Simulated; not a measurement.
# Neighbours in GeBr₂, shell by shell

GeBr₂ (space group P3̄m1, No. 164); a = 3.921 Å and c = 6.112 Å. The picture shows the structure after relaxing cell and atoms with LDA.

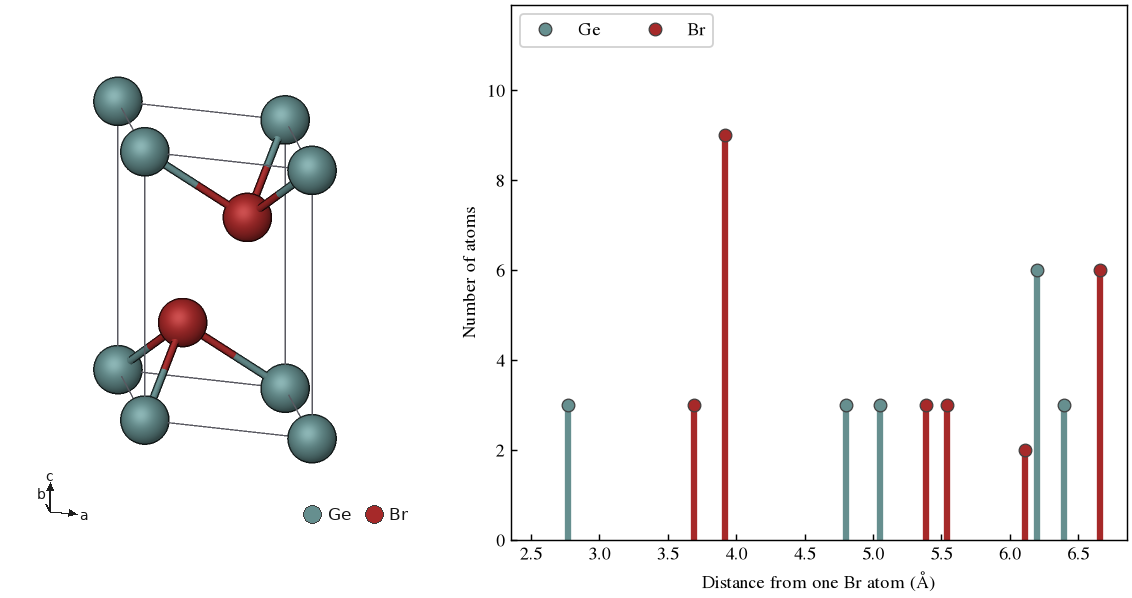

Counting outward from one Br, the atoms come in shells: 3 Ge at 2.77 Å, 3 Br at 3.69 Å, 9 Br at 3.92 Å and 3 Ge at 4.80 Å. These are the distances at which a pair distribution function of the crystal peaks. The nearest other Br atoms lie 3.69 Å away, 1.33 times as far as the first shell.

| distance (Å) | element | atoms |
| --- | --- | --- |
| 2.770 | Ge | 3 |
| 3.694 | Br | 3 |
| 3.919 | Br | 9 |
| 4.801 | Ge | 3 |
| 5.051 | Ge | 3 |
| 5.387 | Br | 3 |
| 5.540 | Br | 3 |
| 6.112 | Br | 2 |
| 6.199 | Ge | 6 |
| 6.395 | Ge | 3 |
| 6.663 | Br | 6 |

The structure was constructed for the calculation and doesn't come from an experiment.

Cost of the run (cell relaxation, LDA, GeBr2, 3 atoms, k-mesh 9×9×6, cutoff 420 eV): 10 s of wall time on 2 threads of Arm Neoverse V2, shared host.
